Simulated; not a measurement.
Nudged elastic band, with input and output: GeH3O2F

The run: nudged elastic band of GeH3O2F. Method and program: RKS PBE/def2-SVP.

It belongs to a series of runs on one base structure; here: band between the two ends. Figures and captions count atoms from 1; the log counts them from 0 in places.

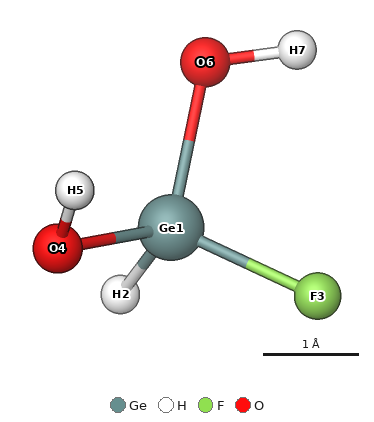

*The structure as given in the input (ball-and-stick view, seen at a tilt; atoms are numbered from 1 in the order of the input). Sticks mark near contacts.*

**Key numbers**

| quantity | value |
| --- | --- |
| outcome | converged |
| highest image above the start | 2.025 eV |
| highest image above the end | 1.513 eV |
| hardware | 2 threads of Arm Neoverse V1, 24 GiB of memory available, shared host |
| wall time | 2.3 min (CPU time 3.8 min) |
| peak memory | 0.12 GiB |

**Remarks**

Whether the highest image is a saddle point, and of what order, was not checked.

**The input**
```yaml
crystal:
  periodic: [false, false, false]
  atoms:
    - { symbol: Ge, position_ang: [-0.043106, 0.028004, 0.392513] }
    - { symbol: H, position_ang: [0.265597, 0.287819, 1.875235] }
    - { symbol: F, position_ang: [1.458001, -0.343568, -0.44905] }
    - { symbol: O, position_ang: [-0.785342, 1.494787, -0.269764] }
    - { symbol: H, position_ang: [-1.202653, 1.307459, -1.13252] }
    - { symbol: O, position_ang: [-1.101371, -1.362381, 0.033598] }
    - { symbol: H, position_ang: [-0.562327, -2.10852, -0.294112] }
basis:
  gaussian: { orbitals: def2-SVP }
hamiltonian:
  xc: pbe
neb:
  order_check: false
  images: 5
  f_tol: 0.05
  max_iterations: 60
  final_atoms:
    - { symbol: Ge, position_ang: [-0.59937266, -0.47485301, 1.05481137] }
    - { symbol: H, position_ang: [0.84203793, 0.92758391, 0.15013203] }
    - { symbol: F, position_ang: [1.55706195, 0.27926335, 0.44991989] }
    - { symbol: O, position_ang: [-0.62704983, 1.1921003, 0.13656487] }
    - { symbol: H, position_ang: [-0.9746145, 1.00774133, -0.76314342] }
    - { symbol: O, position_ang: [-1.03017508, -1.33242726, -0.4941913] }
    - { symbol: H, position_ang: [-1.13908882, -2.29580862, -0.37819345] }
  initial_path:
    images:
      - { positions_ang: [[-0.043106, 0.028004, 0.392513], [0.265597, 0.287819, 1.875235], [1.458001, -0.343568, -0.44905], [-0.785342, 1.494787, -0.269764], [-1.202653, 1.307459, -1.13252], [-1.101371, -1.362381, 0.033598], [-0.562327, -2.10852, -0.294112]] }
      - { positions_ang: [[-0.02831654, 0.01817241, 0.26615959], [0.4757071, 0.1890302, 1.75595809], [1.56762896, -0.23300979, -0.09880259], [-0.78890069, 1.47920139, -0.38397381], [-1.38292876, 1.27923216, -1.04836465], [-1.00471219, -1.38842919, -0.18320121], [-0.80967887, -2.04059718, -0.15187541]] }
      - { positions_ang: [[-0.01352708, 0.00834082, 0.13980619], [0.6858172, 0.09024139, 1.63668118], [1.67725691, -0.12245158, 0.25144481], [-0.79245939, 1.46361577, -0.49818362], [-1.56320452, 1.25100532, -0.96420931], [-0.90805338, -1.41447737, -0.40000042], [-1.05703074, -1.97267435, -0.00963883]] }
      - { positions_ang: [[0.00126238, -0.00149077, 0.01345278], [0.8959273, -0.00854741, 1.51740426], [1.78688487, -0.01189338, 0.60169222], [-0.79601808, 1.44803016, -0.61239343], [-1.74348028, 1.22277848, -0.88005396], [-0.81139457, -1.44052556, -0.61679963], [-1.30438262, -1.90475153, 0.13259776]] }
      - { positions_ang: [[-0.1989493, -0.15927818, 0.36057231], [0.87796418, 0.30349636, 1.06164685], [1.71027723, 0.08515887, 0.55110144], [-0.73969533, 1.36272021, -0.36274067], [-1.48719168, 1.15109943, -0.84108378], [-0.88432141, -1.40449279, -0.57593019], [-1.24928468, -2.03510389, -0.03766598]] }
      - { positions_ang: [[-0.39916098, -0.3170656, 0.70769184], [0.86000106, 0.61554014, 0.60588944], [1.63366959, 0.18221111, 0.50051067], [-0.68337258, 1.27741026, -0.1130879], [-1.23090309, 1.07942038, -0.8021136], [-0.95724824, -1.36846003, -0.53506074], [-1.19418675, -2.16545626, -0.20792971]] }
      - { positions_ang: [[-0.59937266, -0.47485301, 1.05481137], [0.84203793, 0.92758391, 0.15013203], [1.55706195, 0.27926335, 0.44991989], [-0.62704983, 1.1921003, 0.13656487], [-0.9746145, 1.00774133, -0.76314342], [-1.03017508, -1.33242726, -0.4941913], [-1.13908882, -2.29580862, -0.37819345]] }
```

Command:
```bash
dft run input.yaml --threads 2 --pin off --max-ram 3072MiB --backend cpu --events-out ev --progress --plain --runs-dir out
```

**Log**
```
Engine: dft, aarch64-unknown-linux-gnu
Functional definition: PBE
  parameter kappa = 0.804
  parameter beta = 0.06672455060314922
  exchange = pbe_x(kappa = kappa, mu = beta*pi^2/3)
  correlation = pbe_c(beta = beta)
959 factors; their error is unknown
mean field evaluation 1: about -63341.1651 eV, gradient 8.2e1 eV
mean field evaluation 2: about -63287.5424 eV, gradient 1.8e2 eV
mean field evaluation 4: about -63351.8429 eV, gradient 1.8e1 eV
mean field evaluation 8: about -63352.3455 eV, gradient 2.4e-1 eV
mean field evaluation 16: about -63352.2920 eV, gradient 2.8e-5 eV
mean field -63352.29200885 eV, -2328.1537895995 hartree, gradient 2.8e-5 eV, S^2 0.000000; 0 other end points of the search recorded, 0 dependent functions left out
the calculation of the forces begins
reference -63352.29203819 eV, -2328.1537906777 hartree; 30, 30 occupied and 59, 59 virtual orbitals, 959 factors
959 factors; their error is unknown
mean field evaluation 32: about -63351.7803 eV, gradient 6.7e-4 eV
mean field -63351.78033228 eV, -2328.1349858322 hartree, gradient 4.9e-5 eV, S^2 0.000000; 0 other end points of the search recorded, 0 dependent functions left out
[... from here on the field's lines of each further geometry are left out, up to the last ...]
NEB iter   1: max|band force component| = 4.296e1 eV/Å  barrier→ = 5.9396 eV  barrier← = 5.4279 eV  Δτ_max = 0.2000 Å  (188 SCF iters)
NEB iter   2: max|band force component| = 3.512e0 eV/Å  barrier→ = 2.7156 eV  barrier← = 2.2039 eV  Δτ_max = 0.1903 Å  (164 SCF iters)
NEB iter   3: max|band force component| = 2.180e0 eV/Å  barrier→ = 2.2299 eV  barrier← = 1.7183 eV  Δτ_max = 0.1997 Å  (160 SCF iters)
NEB iter   4: max|band force component| = 1.412e0 eV/Å  barrier→ = 2.1219 eV  barrier← = 1.6103 eV  Δτ_max = 0.1979 Å  (162 SCF iters)
NEB iter   5: max|band force component| = 1.436e0 eV/Å  barrier→ = 2.1060 eV  barrier← = 1.5943 eV  Δτ_max = 0.1962 Å  (150 SCF iters)
NEB iter   6: max|band force component| = 2.022e0 eV/Å  barrier→ = 1.7412 eV  barrier← = 1.2295 eV  Δτ_max = 0.1003 Å  (161 SCF iters)
NEB iter   7: max|band force component| = 4.396e0 eV/Å  barrier→ = 1.6749 eV  barrier← = 1.1632 eV  Δτ_max = 0.0504 Å  (158 SCF iters)
NEB iter   8: max|band force component| = 3.021e0 eV/Å  barrier→ = 1.8326 eV  barrier← = 1.3210 eV  Δτ_max = 0.0503 Å  (141 SCF iters)
NEB iter   9: max|band force component| = 1.495e0 eV/Å  barrier→ = 1.8871 eV  barrier← = 1.3754 eV  Δτ_max = 0.1019 Å  (139 SCF iters)
NEB iter  10: max|band force component| = 7.374e-1 eV/Å  barrier→ = 1.9848 eV  barrier← = 1.4731 eV  Δτ_max = 0.1900 Å  (146 SCF iters)
NEB iter  11: max|band force component| = 7.157e-1 eV/Å  barrier→ = 2.0468 eV  barrier← = 1.5352 eV  CI = image 2  Δτ_max = 0.1707 Å  (145 SCF iters)
NEB iter  12: max|band force component| = 2.863e-1 eV/Å  barrier→ = 2.0732 eV  barrier← = 1.5615 eV  CI = image 2  Δτ_max = 0.0601 Å  (144 SCF iters)
NEB iter  13: max|band force component| = 1.747e-1 eV/Å  barrier→ = 2.0544 eV  barrier← = 1.5427 eV  CI = image 2  Δτ_max = 0.0954 Å  (135 SCF iters)
NEB iter  14: max|band force component| = 2.043e-1 eV/Å  barrier→ = 2.0346 eV  barrier← = 1.5229 eV  CI = image 2  Δτ_max = 0.0477 Å  (135 SCF iters)
NEB iter  15: max|band force component| = 2.210e-1 eV/Å  barrier→ = 2.0297 eV  barrier← = 1.5180 eV  CI = image 2  Δτ_max = 0.0239 Å  (132 SCF iters)
NEB iter  16: max|band force component| = 1.440e-1 eV/Å  barrier→ = 2.0267 eV  barrier← = 1.5151 eV  CI = image 2  Δτ_max = 0.0239 Å  (136 SCF iters)
the calculation of the forces begins
reference -63351.51884181 eV, -2328.1253762348 hartree; 30, 30 occupied and 59, 59 virtual orbitals, 959 factors
959 factors; their error is unknown
mean field -63350.26737053 eV, -2328.0793855134 hartree, gradient 1.4e-5 eV, S^2 0.000000; 1 other end points of the search recorded, 0 dependent functions left out
the calculation of the forces begins
reference -63350.26739923 eV, -2328.0793865682 hartree; 30, 30 occupied and 59, 59 virtual orbitals, 959 factors
NEB iter  17: max|band force component| = 4.706e-2 eV/Å  barrier→ = 2.0246 eV  barrier← = 1.5130 eV  CI = image 2  Δτ_max = 0.0000 Å  (276 SCF iters)
```

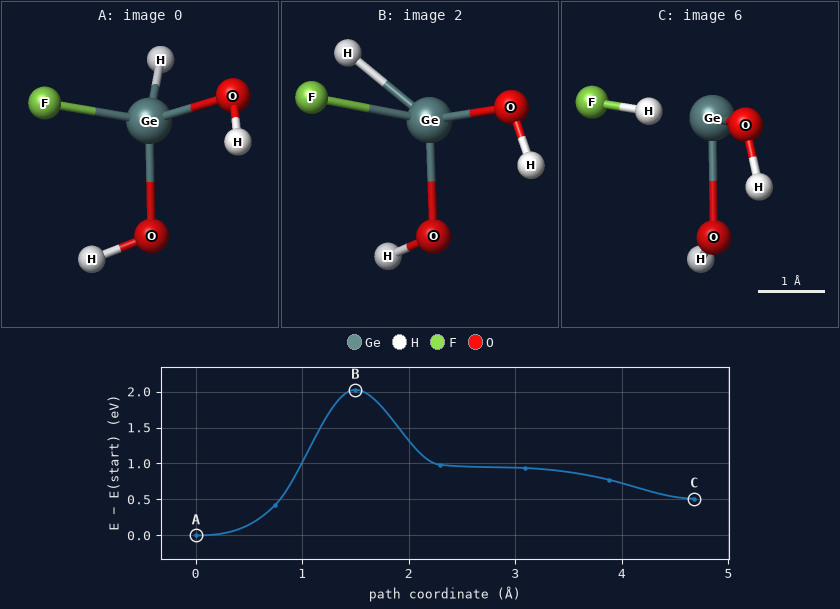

*Images of the last band (counted from 0; ball-and-stick, seen at a tilt) above the energy along the path; the line is a cubic interpolation that uses the forces.*

The highest image is number 2, 2.025 eV above the start and 1.513 eV above the end (the climbing image); the end lies 0.512 eV above the start. The path is 4.68 Å long. The band converged in 17 iterations.

```
Total energy: -63350.26739923 eV, -2328.0793865682 hartree
Atom 0 at    -0.369743     0.076526     0.536283 Å, force     0.003836    -0.003029     0.049540 eV/Å
Atom 1 at     0.957166     0.049834     1.464896 Å, force    -0.022682     0.011097    -0.016471 eV/Å
Atom 2 at     1.621545    -0.133775     0.274224 Å, force     0.037835    -0.005182    -0.008132 eV/Å
Atom 3 at    -0.887455     1.495245    -0.404775 Å, force    -0.004397     0.011349     0.003032 eV/Å
Atom 4 at    -1.317144     1.198668    -1.233085 Å, force     0.004238    -0.003261    -0.005848 eV/Å
Atom 5 at    -1.114855    -1.251522    -0.409394 Å, force    -0.026836    -0.008354    -0.036922 eV/Å
Atom 6 at    -0.860715    -2.131376    -0.072248 Å, force     0.008005    -0.002619     0.014800 eV/Å
Dipole moment:    -0.269549    -0.345937     0.152315 e Å
this run last wrote the band of iteration 17 to [file]
```

**The last band as extended XYZ (Å, eV, eV/Å)**
```
7
Properties=species:S:1:pos:R:3:forces:R:3 image=0 energy=-63352.29201
Ge   -0.0431    0.0280    0.3925    0.0051   0.0000  -0.0022
H     0.2656    0.2878    1.8752    0.0012  -0.0007  -0.0027
F     1.4580   -0.3436   -0.4491   -0.0034   0.0028   0.0053
O    -0.7853    1.4948   -0.2698   -0.0013  -0.0022   0.0005
H    -1.2027    1.3075   -1.1325    0.0004   0.0012  -0.0016
O    -1.1014   -1.3624    0.0336    0.0113  -0.0150  -0.0033
H    -0.5623   -2.1085   -0.2941   -0.0134   0.0139   0.0040
7
Properties=species:S:1:pos:R:3:forces:R:3 image=1 energy=-63351.86557
Ge   -0.0702    0.0513    0.3790    0.7089  -0.0451  -0.3770
H     0.5559    0.1237    1.7707   -1.0269   0.1816   0.7817
F     1.6112   -0.1691   -0.1243   -0.0124  -0.1179  -0.9537
O    -0.8399    1.4809   -0.3418    0.1362  -0.0354   0.1339
H    -1.3155    1.1998   -1.1521    0.0508   0.0070   0.1651
O    -1.0979   -1.2404   -0.3058    0.0547   0.0375   0.2372
H    -0.8149   -2.1427   -0.0697    0.0887  -0.0277   0.0126
7
Properties=species:S:1:pos:R:3:forces:R:3 image=2 energy=-63350.26737
Ge   -0.3697    0.0765    0.5363    0.0038  -0.0030   0.0495
H     0.9572    0.0498    1.4649   -0.0227   0.0111  -0.0165
F     1.6215   -0.1338    0.2742    0.0378  -0.0052  -0.0081
O    -0.8875    1.4952   -0.4048   -0.0044   0.0113   0.0030
H    -1.3171    1.1987   -1.2331    0.0042  -0.0033  -0.0058
O    -1.1149   -1.2515   -0.4094   -0.0268  -0.0084  -0.0369
H    -0.8607   -2.1314   -0.0722    0.0080  -0.0026   0.0148
7
Properties=species:S:1:pos:R:3:forces:R:3 image=3 energy=-63351.30973
Ge   -0.7627    0.0878    0.6807   -0.1169  -0.0031   0.0326
H     1.4631    0.0795    1.3605    0.1351   0.0064  -0.0186
F     1.8462   -0.1160    0.5172    0.0704   0.0025   0.0650
O    -1.0682    1.4654   -0.4331   -0.0476  -0.0238   0.0018
H    -1.3039    1.1269   -1.3217    0.0074  -0.0105  -0.0386
O    -1.1596   -1.2271   -0.5100   -0.0116   0.0256  -0.0263
H    -0.9862   -2.1128   -0.1377   -0.0367   0.0030  -0.0158
7
Properties=species:S:1:pos:R:3:forces:R:3 image=4 energy=-63351.35421
Ge   -0.9264   -0.1393    0.8037   -0.0196  -0.0139   0.0164
H     1.7178    0.6350    1.0783    0.0216   0.0556  -0.0225
F     1.7579   -0.1354    0.5458   -0.0115  -0.0138   0.0140
O    -1.0682    1.3525   -0.2091    0.0112  -0.0118   0.0143
H    -1.1943    1.0889   -1.1455    0.0257  -0.0036   0.0060
O    -1.1704   -1.2824   -0.5948   -0.0070  -0.0048  -0.0178
H    -1.0876   -2.2158   -0.3225   -0.0204  -0.0077  -0.0104
7
Properties=species:S:1:pos:R:3:forces:R:3 image=5 energy=-63351.51881
Ge   -0.8645   -0.3374    0.9449   -0.0088  -0.0486   0.0529
H     1.3738    0.9216    0.4737   -0.1942   0.0898  -0.2040
F     1.7419    0.0565    0.5366   -0.0207   0.0198   0.0960
O    -0.8893    1.2435    0.0255    0.1445  -0.0347   0.0530
H    -1.1154    1.0505   -0.9114    0.1302   0.0021   0.0534
O    -1.1316   -1.3377   -0.5535    0.0038  -0.0157  -0.0226
H    -1.0859   -2.2933   -0.3598   -0.0548  -0.0127  -0.0287
7
Properties=species:S:1:pos:R:3:forces:R:3 image=6 energy=-63351.78033
Ge   -0.5994   -0.4749    1.0548    0.0037  -0.0010   0.0085
H     0.8420    0.9276    0.1501   -0.0203   0.0177  -0.0102
F     1.5571    0.2793    0.4499    0.0176  -0.0178   0.0084
O    -0.6270    1.1921    0.1366   -0.0059   0.0015  -0.0083
H    -0.9746    1.0077   -0.7631    0.0066   0.0026   0.0058
O    -1.0302   -1.3324   -0.4942   -0.0022  -0.0168   0.0004
H    -1.1391   -2.2958   -0.3782    0.0005   0.0138  -0.0046
```
